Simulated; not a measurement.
**Molecular dynamics of SiNH5O3 (part 1 of 6)**

The run: molecular dynamics of SiNH5O3. Method and program: RKS PBE-D4/6-31G*.

One setting was made poor on purpose. It belongs to a series of runs on one base structure; here: dynamics from the start. Figures and captions count atoms from 1; the log counts them from 0 in places.

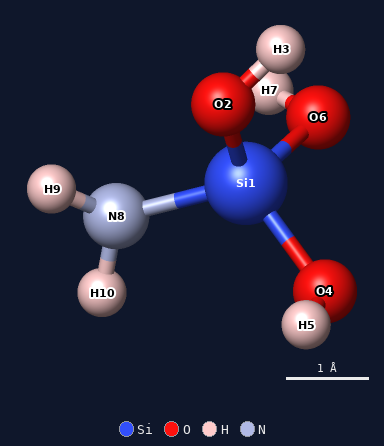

Fig. 1: The structure as given in the input (ball-and-stick view, seen at a tilt; atoms are numbered from 1 in the order of the input). Bond lengths as drawn: H–N 1.02 Å, H–O 0.98 Å, N–Si 1.73 Å and O–Si 1.67 Å.

### The input
```yaml
crystal:
  periodic: [false, false, false]
  atoms:
    - { symbol: Si, position_ang: [-0.167022, -0.170473, -0.067224] }
    - { symbol: O, position_ang: [-0.2314, -0.48022, 1.576601] }
    - { symbol: H, position_ang: [-0.232811, 0.344255, 2.100049] }
    - { symbol: O, position_ang: [1.397697, -0.016516, -0.627651] }
    - { symbol: H, position_ang: [1.996847, -0.675677, -0.228689] }
    - { symbol: O, position_ang: [-0.84064, 1.307446, -0.441412] }
    - { symbol: H, position_ang: [-1.749803, 1.175773, -0.772158] }
    - { symbol: "N", position_ang: [-1.060757, -1.469168, -0.778713] }
    - { symbol: H, position_ang: [-1.405277, -2.193512, -0.149379] }
    - { symbol: H, position_ang: [-0.743234, -1.865309, -1.662425] }
basis:
  gaussian: { orbitals: "6-31G*" }
hamiltonian:
  xc: pbe
  dispersion: d4
md:
  timestep: 1.0
  n_steps: 300
  ensemble: nvt_nose_hoover
  temperature: 300.0
  initial_velocities: maxwell_boltzmann
  seed: 340053
  nose_hoover: { tau: 1.0, chain_length: 1 }
```

Machine: 1 thread of Arm Neoverse V1, 24 GiB of memory available, shared host.

Command:
```bash
dft run input.yaml --threads 1 --pin off --max-ram 2048MiB --backend cpu --events-out ev --progress --plain --runs-dir out
```

### Output
```
Engine: dft, aarch64-unknown-linux-gnu
Functional definition: PBE
  parameter kappa = 0.804
  parameter beta = 0.06672455060314922
  exchange = pbe_x(kappa = kappa, mu = beta*pi^2/3)
  correlation = pbe_c(beta = beta)
1019 factors; their error is unknown
mean field evaluation 1: about -15563.0516 eV, gradient 1.0e2 eV
mean field evaluation 2: about -15524.2345 eV, gradient 1.7e2 eV
mean field evaluation 4: about -15581.1926 eV, gradient 1.0e1 eV
mean field evaluation 8: about -15581.3844 eV, gradient 2.5e-1 eV
mean field evaluation 16: about -15581.3242 eV, gradient 2.4e-4 eV
mean field -15581.32423495 eV, -572.6031042337 hartree, gradient 1.7e-5 eV, S^2 0.000000; 0 other end points of the search recorded, 0 dependent functions left out
the calculation of the forces begins
reference -15581.32426838 eV, -572.6031054620 hartree; 25, 25 occupied and 64, 64 virtual orbitals, 1019 factors
md step     0: t =     0.00 fs  T =   300.0 K  F+E_penalty+E_count = -15581.52441612 eV  E_kin = 0.310224 eV  conserved = -15581.21419212 eV  (27 SCF iters)
these checks for a lower state are left out or cut short: starts, cluster_reference, orbital_swaps, neighbouring_geometries, increment
1019 factors; their error is unknown
mean field -15581.28180162 eV, -572.6015448373 hartree, gradient 5.9e-6 eV, S^2 0.000000; 0 other end points of the search recorded, 0 dependent functions left out
the calculation of the forces begins
reference -15581.28183502 eV, -572.6015460648 hartree; 25, 25 occupied and 64, 64 virtual orbitals, 1019 factors
md step     1: t =     1.00 fs  T =   271.2 K  F+E_penalty+E_count = -15581.48208270 eV  E_kin = 0.280479 eV  conserved = -15581.20973352 eV  (30 SCF iters, 3 dispersion substeps)
[... from here on the SCF iterations and repeated set-up lines of each step are left out, up to the last step ...]
md step     2: t =     2.00 fs  T =   267.9 K  F+E_penalty+E_count = -15581.41456459 eV  E_kin = 0.277028 eV  conserved = -15581.20282835 eV  (30 SCF iters, 3 dispersion substeps)
md step     3: t =     3.00 fs  T =   367.2 K  F+E_penalty+E_count = -15581.40876463 eV  E_kin = 0.379739 eV  conserved = -15581.20583339 eV  (29 SCF iters, 3 dispersion substeps)
md step     4: t =     4.00 fs  T =   360.5 K  F+E_penalty+E_count = -15581.42630652 eV  E_kin = 0.372749 eV  conserved = -15581.21223595 eV  (29 SCF iters, 3 dispersion substeps)
md step     5: t =     5.00 fs  T =   219.0 K  F+E_penalty+E_count = -15581.38311235 eV  E_kin = 0.226419 eV  conserved = -15581.21136313 eV  (29 SCF iters, 3 dispersion substeps)
md step     6: t =     6.00 fs  T =   173.1 K  F+E_penalty+E_count = -15581.30962890 eV  E_kin = 0.178961 eV  conserved = -15581.20686500 eV  (29 SCF iters, 3 dispersion substeps)
md step     7: t =     7.00 fs  T =   320.1 K  F+E_penalty+E_count = -15581.24754651 eV  E_kin = 0.331030 eV  conserved = -15581.20362898 eV  (28 SCF iters, 3 dispersion substeps)
md step     8: t =     8.00 fs  T =   562.3 K  F+E_penalty+E_count = -15581.23212781 eV  E_kin = 0.581477 eV  conserved = -15581.20765039 eV  (29 SCF iters, 3 dispersion substeps)
md step     9: t =     9.00 fs  T =   263.1 K  F+E_penalty+E_count = -15581.22274034 eV  E_kin = 0.272027 eV  conserved = -15581.21154748 eV  (30 SCF iters, 3 dispersion substeps)
md step    10: t =    10.00 fs  T =   123.1 K  F+E_penalty+E_count = -15581.19765884 eV  E_kin = 0.127280 eV  conserved = -15581.21041795 eV  (31 SCF iters, 3 dispersion substeps)
md step    11: t =    11.00 fs  T =   175.9 K  F+E_penalty+E_count = -15581.18167327 eV  E_kin = 0.181922 eV  conserved = -15581.20878712 eV  (29 SCF iters, 3 dispersion substeps)
md step    12: t =    12.00 fs  T =   545.0 K  F+E_penalty+E_count = -15581.19321252 eV  E_kin = 0.563560 eV  conserved = -15581.20896411 eV  (29 SCF iters, 3 dispersion substeps)
md step    13: t =    13.00 fs  T =   447.7 K  F+E_penalty+E_count = -15581.22821874 eV  E_kin = 0.462970 eV  conserved = -15581.21036745 eV  (30 SCF iters, 3 dispersion substeps)
md step    14: t =    14.00 fs  T =   147.9 K  F+E_penalty+E_count = -15581.25166103 eV  E_kin = 0.152907 eV  conserved = -15581.21121556 eV  (30 SCF iters, 3 dispersion substeps)
md step    15: t =    15.00 fs  T =   125.3 K  F+E_penalty+E_count = -15581.27300607 eV  E_kin = 0.129580 eV  conserved = -15581.21198032 eV  (30 SCF iters, 3 dispersion substeps)
md step    16: t =    16.00 fs  T =   296.3 K  F+E_penalty+E_count = -15581.29642444 eV  E_kin = 0.306412 eV  conserved = -15581.21228926 eV  (30 SCF iters, 3 dispersion substeps)
md step    17: t =    17.00 fs  T =   576.4 K  F+E_penalty+E_count = -15581.30803808 eV  E_kin = 0.596086 eV  conserved = -15581.21041199 eV  (30 SCF iters, 3 dispersion substeps)
md step    18: t =    18.00 fs  T =   275.5 K  F+E_penalty+E_count = -15581.30892384 eV  E_kin = 0.284915 eV  conserved = -15581.20847383 eV  (27 SCF iters, 3 dispersion substeps)
md step    19: t =    19.00 fs  T =   145.6 K  F+E_penalty+E_count = -15581.33039250 eV  E_kin = 0.150556 eV  conserved = -15581.21051910 eV  (29 SCF iters, 3 dispersion substeps)
md step    20: t =    20.00 fs  T =   201.6 K  F+E_penalty+E_count = -15581.35415827 eV  E_kin = 0.208498 eV  conserved = -15581.21318413 eV  (29 SCF iters, 3 dispersion substeps)
md step    21: t =    21.00 fs  T =   411.6 K  F+E_penalty+E_count = -15581.33775565 eV  E_kin = 0.425643 eV  conserved = -15581.21143516 eV  (29 SCF iters, 3 dispersion substeps)
md step    22: t =    22.00 fs  T =   410.3 K  F+E_penalty+E_count = -15581.25427130 eV  E_kin = 0.424295 eV  conserved = -15581.20375030 eV  (29 SCF iters, 3 dispersion substeps)
md step    23: t =    23.00 fs  T =   226.3 K  F+E_penalty+E_count = -15581.21692117 eV  E_kin = 0.234048 eV  conserved = -15581.20244197 eV  (28 SCF iters, 3 dispersion substeps)
md step    24: t =    24.00 fs  T =   223.2 K  F+E_penalty+E_count = -15581.24511938 eV  E_kin = 0.230824 eV  conserved = -15581.20834908 eV  (29 SCF iters, 3 dispersion substeps)
md step    25: t =    25.00 fs  T =   319.1 K  F+E_penalty+E_count = -15581.25335056 eV  E_kin = 0.329984 eV  conserved = -15581.21290830 eV  (29 SCF iters, 3 dispersion substeps)
md step    26: t =    26.00 fs  T =   317.9 K  F+E_penalty+E_count = -15581.14225663 eV  E_kin = 0.328739 eV  conserved = -15581.20484705 eV  (30 SCF iters, 3 dispersion substeps)
md step    27: t =    27.00 fs  T =   250.8 K  F+E_penalty+E_count = -15580.99396970 eV  E_kin = 0.259334 eV  conserved = -15581.19058790 eV  (30 SCF iters, 3 dispersion substeps)
md step    28: t =    28.00 fs  T =   360.8 K  F+E_penalty+E_count = -15580.98913608 eV  E_kin = 0.373080 eV  conserved = -15581.19746328 eV  (29 SCF iters, 3 dispersion substeps)
md step    29: t =    29.00 fs  T =   405.1 K  F+E_penalty+E_count = -15581.04551569 eV  E_kin = 0.418878 eV  conserved = -15581.20869049 eV  (29 SCF iters, 3 dispersion substeps)
md step    30: t =    30.00 fs  T =   212.9 K  F+E_penalty+E_count = -15581.00254905 eV  E_kin = 0.220205 eV  conserved = -15581.20615851 eV  (30 SCF iters, 3 dispersion substeps)
md step    31: t =    31.00 fs  T =   151.1 K  F+E_penalty+E_count = -15580.94062970 eV  E_kin = 0.156293 eV  conserved = -15581.20087630 eV  (31 SCF iters, 3 dispersion substeps)
md step    32: t =    32.00 fs  T =   336.2 K  F+E_penalty+E_count = -15580.92754606 eV  E_kin = 0.347645 eV  conserved = -15581.19750220 eV  (30 SCF iters, 3 dispersion substeps)
md step    33: t =    33.00 fs  T =   605.2 K  F+E_penalty+E_count = -15581.01181642 eV  E_kin = 0.625852 eV  conserved = -15581.20201512 eV  (29 SCF iters, 3 dispersion substeps)
md step    34: t =    34.00 fs  T =   238.7 K  F+E_penalty+E_count = -15581.09004037 eV  E_kin = 0.246872 eV  conserved = -15581.20765643 eV  (30 SCF iters, 3 dispersion substeps)
md step    35: t =    35.00 fs  T =   123.8 K  F+E_penalty+E_count = -15581.12751739 eV  E_kin = 0.127978 eV  conserved = -15581.20888857 eV  (30 SCF iters, 3 dispersion substeps)
md step    36: t =    36.00 fs  T =   192.1 K  F+E_penalty+E_count = -15581.16252318 eV  E_kin = 0.198607 eV  conserved = -15581.20976479 eV  (30 SCF iters, 3 dispersion substeps)
md step    37: t =    37.00 fs  T =   467.4 K  F+E_penalty+E_count = -15581.19181175 eV  E_kin = 0.483368 eV  conserved = -15581.20876602 eV  (29 SCF iters, 3 dispersion substeps)
md step    38: t =    38.00 fs  T =   419.9 K  F+E_penalty+E_count = -15581.18934507 eV  E_kin = 0.434168 eV  conserved = -15581.20439053 eV  (29 SCF iters, 3 dispersion substeps)
md step    39: t =    39.00 fs  T =   193.5 K  F+E_penalty+E_count = -15581.20612875 eV  E_kin = 0.200061 eV  conserved = -15581.20388043 eV  (29 SCF iters, 3 dispersion substeps)
md step    40: t =    40.00 fs  T =   193.0 K  F+E_penalty+E_count = -15581.25816352 eV  E_kin = 0.199591 eV  conserved = -15581.20774371 eV  (30 SCF iters, 3 dispersion substeps)
md step    41: t =    41.00 fs  T =   330.0 K  F+E_penalty+E_count = -15581.30412326 eV  E_kin = 0.341223 eV  conserved = -15581.21232546 eV  (31 SCF iters, 3 dispersion substeps)
md step    42: t =    42.00 fs  T =   378.2 K  F+E_penalty+E_count = -15581.25820237 eV  E_kin = 0.391068 eV  conserved = -15581.20729872 eV  (29 SCF iters, 3 dispersion substeps)
md step    43: t =    43.00 fs  T =   261.3 K  F+E_penalty+E_count = -15581.17845337 eV  E_kin = 0.270246 eV  conserved = -15581.19651881 eV  (30 SCF iters, 3 dispersion substeps)
md step    44: t =    44.00 fs  T =   282.0 K  F+E_penalty+E_count = -15581.21022946 eV  E_kin = 0.291600 eV  conserved = -15581.20281065 eV  (30 SCF iters, 3 dispersion substeps)
md step    45: t =    45.00 fs  T =   351.2 K  F+E_penalty+E_count = -15581.27108767 eV  E_kin = 0.363217 eV  conserved = -15581.21198150 eV  (29 SCF iters, 3 dispersion substeps)
md step    46: t =    46.00 fs  T =   266.7 K  F+E_penalty+E_count = -15581.22724349 eV  E_kin = 0.275836 eV  conserved = -15581.20831784 eV  (29 SCF iters, 3 dispersion substeps)
md step    47: t =    47.00 fs  T =   194.6 K  F+E_penalty+E_count = -15581.13358984 eV  E_kin = 0.201193 eV  conserved = -15581.20142717 eV  (30 SCF iters, 3 dispersion substeps)
md step    48: t =    48.00 fs  T =   295.7 K  F+E_penalty+E_count = -15581.07208541 eV  E_kin = 0.305806 eV  conserved = -15581.19841262 eV  (30 SCF iters, 3 dispersion substeps)
md step    49: t =    49.00 fs  T =   521.9 K  F+E_penalty+E_count = -15581.07909840 eV  E_kin = 0.539692 eV  conserved = -15581.20246805 eV  (29 SCF iters, 3 dispersion substeps)
md step    50: t =    50.00 fs  T =   298.0 K  F+E_penalty+E_count = -15581.09371126 eV  E_kin = 0.308175 eV  conserved = -15581.20818908 eV  (29 SCF iters, 3 dispersion substeps)
md step    51: t =    51.00 fs  T =   140.0 K  F+E_penalty+E_count = -15581.07141293 eV  E_kin = 0.144749 eV  conserved = -15581.20866299 eV  (31 SCF iters, 3 dispersion substeps)
md step    52: t =    52.00 fs  T =   152.0 K  F+E_penalty+E_count = -15581.03495956 eV  E_kin = 0.157158 eV  conserved = -15581.20679184 eV  (29 SCF iters, 3 dispersion substeps)
md step    53: t =    53.00 fs  T =   408.1 K  F+E_penalty+E_count = -15580.97884066 eV  E_kin = 0.422009 eV  conserved = -15581.20219681 eV  (30 SCF iters, 3 dispersion substeps)
md step    54: t =    54.00 fs  T =   567.4 K  F+E_penalty+E_count = -15580.90681435 eV  E_kin = 0.586738 eV  conserved = -15581.19525956 eV  (29 SCF iters, 3 dispersion substeps)
md step    55: t =    55.00 fs  T =   210.9 K  F+E_penalty+E_count = -15580.91682773 eV  E_kin = 0.218117 eV  conserved = -15581.19995958 eV  (28 SCF iters, 3 dispersion substeps)
md step    56: t =    56.00 fs  T =   146.2 K  F+E_penalty+E_count = -15580.96279971 eV  E_kin = 0.151220 eV  conserved = -15581.20521061 eV  (30 SCF iters, 3 dispersion substeps)
md step    57: t =    57.00 fs  T =   245.8 K  F+E_penalty+E_count = -15580.99918216 eV  E_kin = 0.254227 eV  conserved = -15581.20689246 eV  (29 SCF iters, 3 dispersion substeps)
md step    58: t =    58.00 fs  T =   444.6 K  F+E_penalty+E_count = -15580.98355207 eV  E_kin = 0.459774 eV  conserved = -15581.20274917 eV  (30 SCF iters, 3 dispersion substeps)
md step    59: t =    59.00 fs  T =   351.5 K  F+E_penalty+E_count = -15580.92431525 eV  E_kin = 0.363473 eV  conserved = -15581.19145735 eV  (30 SCF iters, 3 dispersion substeps)
md step    60: t =    60.00 fs  T =   253.6 K  F+E_penalty+E_count = -15580.98608275 eV  E_kin = 0.262275 eV  conserved = -15581.19236032 eV  (29 SCF iters, 3 dispersion substeps)
md step    61: t =    61.00 fs  T =   299.7 K  F+E_penalty+E_count = -15581.14243693 eV  E_kin = 0.309895 eV  conserved = -15581.20594053 eV  (29 SCF iters, 3 dispersion substeps)
md step    62: t =    62.00 fs  T =   293.6 K  F+E_penalty+E_count = -15581.23263827 eV  E_kin = 0.303606 eV  conserved = -15581.21123235 eV  (28 SCF iters, 3 dispersion substeps)
md step    63: t =    63.00 fs  T =   234.3 K  F+E_penalty+E_count = -15581.22064601 eV  E_kin = 0.242250 eV  conserved = -15581.20637764 eV  (28 SCF iters, 3 dispersion substeps)
md step    64: t =    64.00 fs  T =   264.0 K  F+E_penalty+E_count = -15581.19705136 eV  E_kin = 0.272970 eV  conserved = -15581.20053213 eV  (29 SCF iters, 3 dispersion substeps)
md step    65: t =    65.00 fs  T =   416.7 K  F+E_penalty+E_count = -15581.24330291 eV  E_kin = 0.430855 eV  conserved = -15581.20272833 eV  (29 SCF iters, 3 dispersion substeps)
md step    66: t =    66.00 fs  T =   358.2 K  F+E_penalty+E_count = -15581.32130217 eV  E_kin = 0.370380 eV  conserved = -15581.21043076 eV  (29 SCF iters, 3 dispersion substeps)
md step    67: t =    67.00 fs  T =   196.5 K  F+E_penalty+E_count = -15581.33281776 eV  E_kin = 0.203238 eV  conserved = -15581.21174209 eV  (29 SCF iters, 3 dispersion substeps)
md step    68: t =    68.00 fs  T =   167.8 K  F+E_penalty+E_count = -15581.30614917 eV  E_kin = 0.173553 eV  conserved = -15581.20896334 eV  (29 SCF iters, 3 dispersion substeps)
md step    69: t =    69.00 fs  T =   321.2 K  F+E_penalty+E_count = -15581.27733656 eV  E_kin = 0.332122 eV  conserved = -15581.20651140 eV  (29 SCF iters, 3 dispersion substeps)
md step    70: t =    70.00 fs  T =   529.1 K  F+E_penalty+E_count = -15581.25971761 eV  E_kin = 0.547148 eV  conserved = -15581.20782673 eV  (30 SCF iters, 3 dispersion substeps)
md step    71: t =    71.00 fs  T =   265.9 K  F+E_penalty+E_count = -15581.23625803 eV  E_kin = 0.274985 eV  conserved = -15581.20854184 eV  (29 SCF iters, 3 dispersion substeps)
md step    72: t =    72.00 fs  T =   144.1 K  F+E_penalty+E_count = -15581.22045543 eV  E_kin = 0.149033 eV  conserved = -15581.20936746 eV  (30 SCF iters, 3 dispersion substeps)
md step    73: t =    73.00 fs  T =   199.6 K  F+E_penalty+E_count = -15581.20588052 eV  E_kin = 0.206379 eV  conserved = -15581.21049597 eV  (28 SCF iters, 3 dispersion substeps)
md step    74: t =    74.00 fs  T =   444.6 K  F+E_penalty+E_count = -15581.14539705 eV  E_kin = 0.459717 eV  conserved = -15581.20643512 eV  (29 SCF iters, 3 dispersion substeps)
md step    75: t =    75.00 fs  T =   430.8 K  F+E_penalty+E_count = -15581.02824080 eV  E_kin = 0.445460 eV  conserved = -15581.19543329 eV  (30 SCF iters, 3 dispersion substeps)
md step    76: t =    76.00 fs  T =   221.7 K  F+E_penalty+E_count = -15581.01761302 eV  E_kin = 0.229255 eV  conserved = -15581.19885657 eV  (29 SCF iters, 3 dispersion substeps)
md step    77: t =    77.00 fs  T =   217.9 K  F+E_penalty+E_count = -15581.07247605 eV  E_kin = 0.225378 eV  conserved = -15581.20582227 eV  (28 SCF iters, 3 dispersion substeps)
md step    78: t =    78.00 fs  T =   314.2 K  F+E_penalty+E_count = -15581.10427880 eV  E_kin = 0.324931 eV  conserved = -15581.20764011 eV  (29 SCF iters, 3 dispersion substeps)
md step    79: t =    79.00 fs  T =   347.8 K  F+E_penalty+E_count = -15581.06036203 eV  E_kin = 0.359661 eV  conserved = -15581.20250699 eV  (29 SCF iters, 3 dispersion substeps)
md step    80: t =    80.00 fs  T =   288.2 K  F+E_penalty+E_count = -15581.00238302 eV  E_kin = 0.298011 eV  conserved = -15581.19217120 eV  (29 SCF iters, 3 dispersion substeps)
md step    81: t =    81.00 fs  T =   330.5 K  F+E_penalty+E_count = -15581.07169885 eV  E_kin = 0.341747 eV  conserved = -15581.19568020 eV  (29 SCF iters, 3 dispersion substeps)
md step    82: t =    82.00 fs  T =   352.3 K  F+E_penalty+E_count = -15581.21369893 eV  E_kin = 0.364352 eV  conserved = -15581.20837932 eV  (29 SCF iters, 3 dispersion substeps)
md step    83: t =    83.00 fs  T =   241.4 K  F+E_penalty+E_count = -15581.26416949 eV  E_kin = 0.249630 eV  conserved = -15581.21135736 eV  (30 SCF iters, 3 dispersion substeps)
md step    84: t =    84.00 fs  T =   187.7 K  F+E_penalty+E_count = -15581.24223358 eV  E_kin = 0.194063 eV  conserved = -15581.20658440 eV  (28 SCF iters, 3 dispersion substeps)
md step    85: t =    85.00 fs  T =   298.0 K  F+E_penalty+E_count = -15581.23168755 eV  E_kin = 0.308169 eV  conserved = -15581.20218596 eV  (28 SCF iters, 3 dispersion substeps)
md step    86: t =    86.00 fs  T =   504.6 K  F+E_penalty+E_count = -15581.29417095 eV  E_kin = 0.521759 eV  conserved = -15581.20663280 eV  (29 SCF iters, 3 dispersion substeps)
md step    87: t =    87.00 fs  T =   295.4 K  F+E_penalty+E_count = -15581.35410684 eV  E_kin = 0.305486 eV  conserved = -15581.21198888 eV  (30 SCF iters, 3 dispersion substeps)
md step    88: t =    88.00 fs  T =   149.6 K  F+E_penalty+E_count = -15581.35685032 eV  E_kin = 0.154740 eV  conserved = -15581.21192912 eV  (29 SCF iters, 3 dispersion substeps)
md step    89: t =    89.00 fs  T =   170.4 K  F+E_penalty+E_count = -15581.34079325 eV  E_kin = 0.176251 eV  conserved = -15581.20985417 eV  (29 SCF iters, 3 dispersion substeps)
md step    90: t =    90.00 fs  T =   426.3 K  F+E_penalty+E_count = -15581.32895641 eV  E_kin = 0.440838 eV  conserved = -15581.20843341 eV  (29 SCF iters, 3 dispersion substeps)
md step    91: t =    91.00 fs  T =   504.8 K  F+E_penalty+E_count = -15581.33150628 eV  E_kin = 0.521990 eV  conserved = -15581.21046674 eV  (28 SCF iters, 3 dispersion substeps)
md step    92: t =    92.00 fs  T =   193.2 K  F+E_penalty+E_count = -15581.32780440 eV  E_kin = 0.199782 eV  conserved = -15581.21172347 eV  (29 SCF iters, 3 dispersion substeps)
md step    93: t =    93.00 fs  T =   125.6 K  F+E_penalty+E_count = -15581.32157860 eV  E_kin = 0.129909 eV  conserved = -15581.21199731 eV  (28 SCF iters, 3 dispersion substeps)
md step    94: t =    94.00 fs  T =   236.1 K  F+E_penalty+E_count = -15581.31195382 eV  E_kin = 0.244113 eV  conserved = -15581.21180965 eV  (29 SCF iters, 3 dispersion substeps)
md step    95: t =    95.00 fs  T =   567.0 K  F+E_penalty+E_count = -15581.27767128 eV  E_kin = 0.586295 eV  conserved = -15581.20909507 eV  (29 SCF iters, 3 dispersion substeps)
md step    96: t =    96.00 fs  T =   348.3 K  F+E_penalty+E_count = -15581.23264325 eV  E_kin = 0.360217 eV  conserved = -15581.20609538 eV  (29 SCF iters, 3 dispersion substeps)
md step    97: t =    97.00 fs  T =   150.9 K  F+E_penalty+E_count = -15581.23252527 eV  E_kin = 0.156058 eV  conserved = -15581.20882435 eV  (28 SCF iters, 3 dispersion substeps)
md step    98: t =    98.00 fs  T =   168.5 K  F+E_penalty+E_count = -15581.24269819 eV  E_kin = 0.174255 eV  conserved = -15581.21082271 eV  (29 SCF iters, 3 dispersion substeps)
md step    99: t =    99.00 fs  T =   372.6 K  F+E_penalty+E_count = -15581.23081434 eV  E_kin = 0.385324 eV  conserved = -15581.20848082 eV  (29 SCF iters, 3 dispersion substeps)
md step   100: t =   100.00 fs  T =   494.7 K  F+E_penalty+E_count = -15581.18554953 eV  E_kin = 0.511523 eV  conserved = -15581.20287416 eV  (30 SCF iters, 3 dispersion substeps)
md step   101: t =   101.00 fs  T =   246.8 K  F+E_penalty+E_count = -15581.18063601 eV  E_kin = 0.255177 eV  conserved = -15581.20150487 eV  (29 SCF iters, 3 dispersion substeps)
md step   102: t =   102.00 fs  T =   193.9 K  F+E_penalty+E_count = -15581.23495883 eV  E_kin = 0.200546 eV  conserved = -15581.20441226 eV  (29 SCF iters, 3 dispersion substeps)
md step   103: t =   103.00 fs  T =   298.1 K  F+E_penalty+E_count = -15581.31245097 eV  E_kin = 0.308306 eV  conserved = -15581.21010240 eV  (30 SCF iters, 3 dispersion substeps)
md step   104: t =   104.00 fs  T =   372.9 K  F+E_penalty+E_count = -15581.33465231 eV  E_kin = 0.385655 eV  conserved = -15581.21207169 eV  (29 SCF iters, 3 dispersion substeps)
```

Run time: the PBE-D4/6-31G* dynamics run behind this (10 atoms in its input) needed 16 min on one thread of Arm Neoverse V1. The machine was shared, so the time is rough. The program was a development build.
